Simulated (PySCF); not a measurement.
# NMR shielding calculation, with input and output: C$_{7}$H$_{4}$F$_{2}$O

The run: NMR shielding calculation of C$_{7}$H$_{4}$F$_{2}$O, SMILES C=C1C=CC(=O)C(F)=C1F. Method and program: GIAO PBE0/pcSseg-1 NMR shielding, non-relativistic, gas phase (PySCF 2.14.0).

The geometry comes from this level: GFN2-xTB. Figures and captions count atoms from 1; the log counts them from 0 in places.

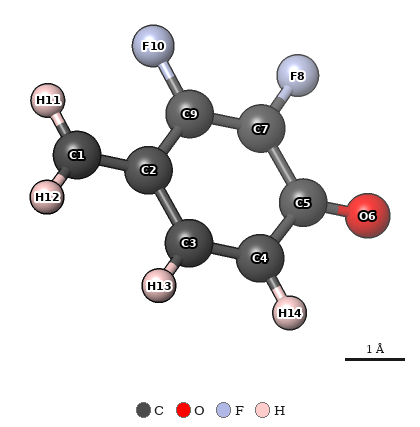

Figure 1. The structure as given in the input (ball-and-stick view, seen at a tilt; atoms are numbered from 1 in the order of the input).

Results in brief:

```tsv
quantity	value
outcome	converged
total energy	−543.364476 hartree
HOMO	−7.57 eV
LUMO	−3.15 eV
dipole moment	5.42 D
isotropic shielding, C	4.2 to 51.5 ppm
isotropic shielding, O	−326.5 ppm
isotropic shielding, F	320.8 to 332.0 ppm
isotropic shielding, H	24.6 to 25.4 ppm
hardware	1 CPU thread, shared host
wall time	37 s
peak memory	0.9 GiB
```

Input file:
```
{"job": {"kind": "nmr", "xc": "PBE0", "basis": "pcSseg-1"}, "charge": 0, "multiplicity": 1}
C      2.300737     0.069660    -0.066507
C      0.957296     0.005771    -0.028902
C      0.237141    -1.250210    -0.063027
C     -1.099326    -1.314525    -0.028758
C     -1.952202    -0.123966     0.049315
O     -3.164670    -0.170833     0.081276
C     -1.204690     1.150888     0.085349
F     -1.933475     2.271065     0.157847
C      0.140114     1.201780     0.048498
F      0.786562     2.378134     0.082669
H      2.820795     1.011891    -0.041422
H      2.898718    -0.822902    -0.123233
H      0.834325    -2.148577    -0.119143
H     -1.622001    -2.258649    -0.056127
```

The first line tells a small driver script what to run in PySCF; the rest is the geometry in Å.

Command:
```bash
OMP_NUM_THREADS=1 python <driver script> task.json out
```

What the program printed:
```
coarse grid: 13344 points
cycle   1  E = -543.0893973797  dE =  1.973e+00  |g| = 9.810e-01  |ddm| = 3.857e+00
cycle   2  E = -540.5792922840  dE =  2.510e+00  |g| = 2.849e+00  |ddm| = 3.403e+00
cycle   3  E = -543.1095322723  dE = -2.530e+00  |g| = 7.536e-01  |ddm| = 3.113e+00
cycle   4  E = -543.2719378457  dE = -1.624e-01  |g| = 1.881e-01  |ddm| = 8.540e-01
cycle   5  E = -543.2736369429  dE = -1.699e-03  |g| = 1.624e-01  |ddm| = 3.194e-01
cycle   6  E = -543.2803740171  dE = -6.737e-03  |g| = 3.681e-02  |ddm| = 1.723e-01
cycle   7  E = -543.2807057913  dE = -3.318e-04  |g| = 1.296e-02  |ddm| = 3.750e-02
cycle   8  E = -543.2807393717  dE = -3.358e-05  |g| = 3.668e-03  |ddm| = 1.615e-02
cycle   9  E = -543.2807427171  dE = -3.345e-06  |g| = 1.265e-03  |ddm| = 6.193e-03
final grid: 134360 points
cycle  10  E = -543.3644445175  dE = -2.707e-05  |g| = 1.243e-02  |ddm| = 4.455e-02
cycle  11  E = -543.3643330621  dE =  1.115e-04  |g| = 2.658e-02  |ddm| = 3.476e-02
cycle  12  E = -543.3644748338  dE = -1.418e-04  |g| = 2.574e-03  |ddm| = 2.672e-02
cycle  13  E = -543.3644763113  dE = -1.478e-06  |g| = 7.339e-04  |ddm| = 3.145e-03
cycle  14  E = -543.3644764070  dE = -9.569e-08  |g| = 2.550e-04  |ddm| = 8.221e-04
cycle  15  E = -543.3644764245  dE = -1.748e-08  |g| = 1.068e-04  |ddm| = 3.372e-04
cycle  16  E = -543.3644764273  dE = -2.812e-09  |g| = 1.571e-05  |ddm| = 1.105e-04
cycle  17  E = -543.3644764273  dE = -5.048e-11  |g| = 7.468e-06  |ddm| = 2.400e-05
```

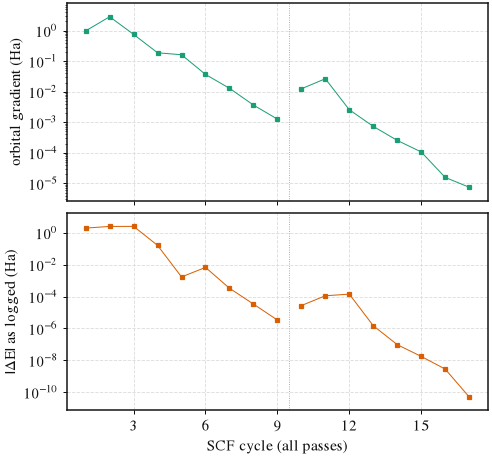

Figure 2. Convergence of the self-consistent field: orbital gradient and size of the energy change against the SCF cycle. The dotted line marks the change from a coarse to the final integration grid. The first 9 cycles use a coarse grid, the final grid takes over at cycle 10, and the field converges after 17 cycles in all.

```
converged SCF energy = -543.3644764273

GIAO shielding tensors (ppm)
atom      isotropic    diamagn.    paramagn.     s11        s22        s33       span
  0 C       49.460     248.377    -198.917    -51.404     32.228    167.557    218.961
  1 C       46.377     263.660    -217.283    -59.776     38.192    160.714    220.490
  2 C       46.634     251.976    -205.342    -68.162     54.899    153.165    221.326
  3 C       51.519     256.429    -204.910    -43.107     56.407    141.258    184.365
  4 C        4.208     249.093    -244.885    -85.705      0.161     98.168    183.874
  5 O     -326.506     395.818    -722.323  -1004.024   -365.049    389.555   1393.579
  6 C       35.179     252.390    -217.211    -24.845     42.753     87.629    112.475
  7 F      331.984     470.954    -138.970    256.436    277.423    462.093    205.656
  8 C       26.028     247.741    -221.713    -38.615     32.424     84.276    122.891
  9 F      320.848     474.402    -153.554    259.332    273.506    429.707    170.375
 10 H       25.013      29.600      -4.587     22.174     23.238     29.628      7.455
 11 H       25.400      29.580      -4.181     22.745     24.788     28.667      5.922
 12 H       24.604      31.683      -7.079     22.687     23.212     27.914      5.227
 13 H       25.258      30.281      -5.023     23.432     24.087     28.254      4.823
```

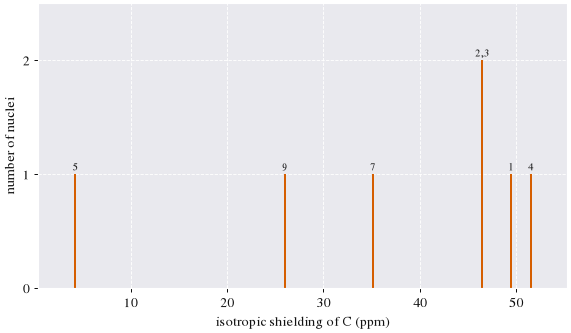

Figure 3. Isotropic shieldings of the carbon nuclei in this fixed geometry, labelled by atom number; shielding grows to the right, so chemical shift grows to the left. The least shielded is C5 (4.2 ppm), the most shielded C4 (51.5 ppm).

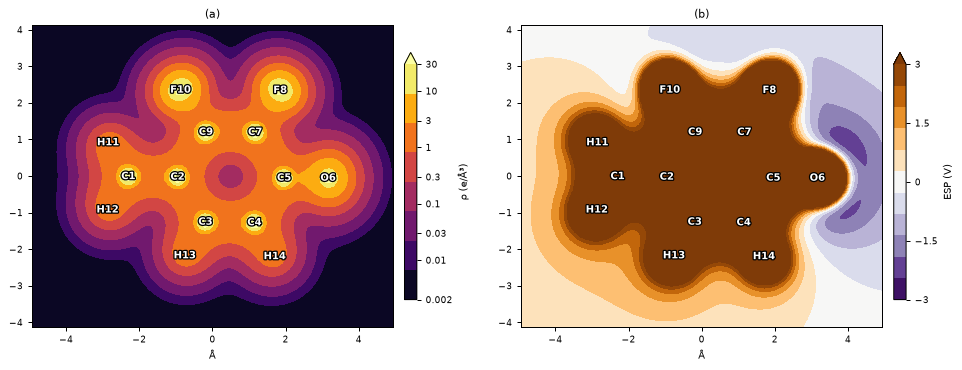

Figure 4. (a) total electron density; (b) molecular electrostatic potential on the molecular plane. Atoms in the plane: C, O, F and H. C–O (1.21 Å): ρ at the midpoint is about 3.2 e/Å³. C–F (1.34 Å): ρ at the midpoint is about 2.3 e/Å³. C–H (1.08 Å): ρ is about 2.1 e/Å³ halfway. C–C (1.45 Å): ρ is about 1.9 e/Å³ halfway.

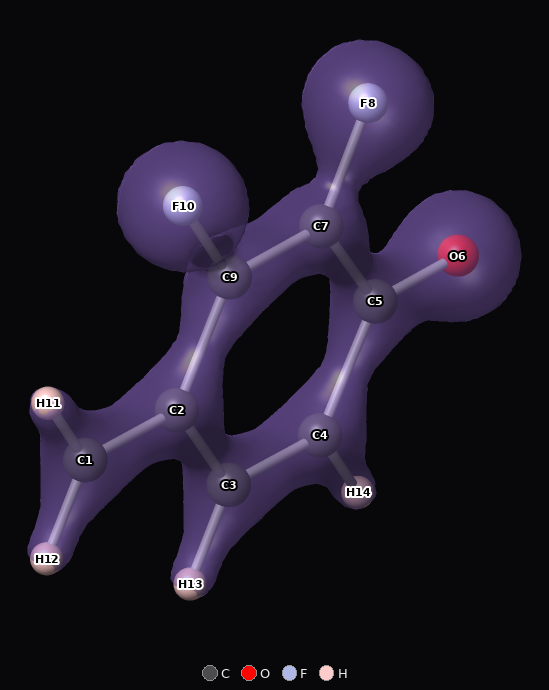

Figure 5. Isosurface of the electron density at 1.5 e/Å³ (purple), seen at an oblique angle. At this value the surface is in one piece. On the grid the lowest density along these lines, outside the cores, is 2.9 e/Å³ (C–O, 1.21 Å), 1.8 e/Å³ (C–F, 1.34 Å), 2.3 e/Å³ (C–C, 1.34 Å) and 1.9 e/Å³ (C–H, 1.08 Å).

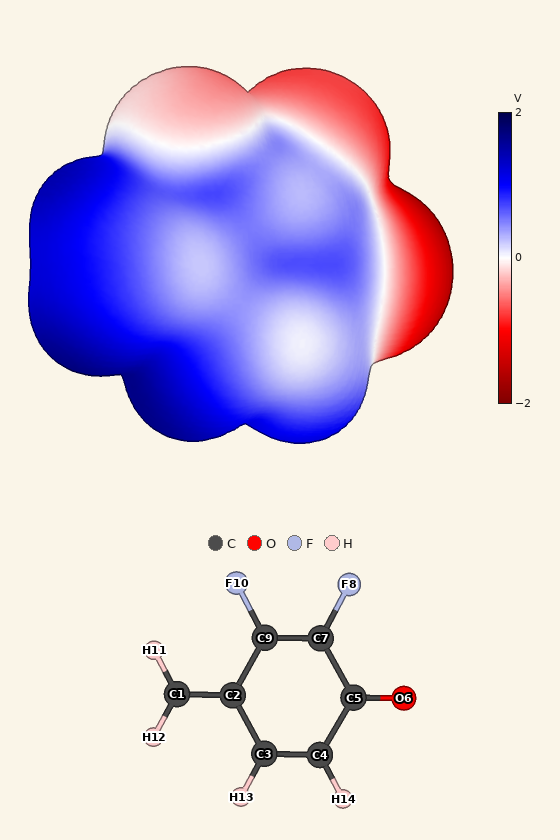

Figure 6. The electrostatic potential painted on the density surface at 0.002 e/bohr³, seen at a tilt; the colour scale runs from red (negative) to blue (positive). The bare structure is drawn below in the same view. A positive charge is drawn to the negative regions and a negative charge to the positive ones.

Hardware used: one thread of Arm Neoverse V2. The machine was shared with other jobs.
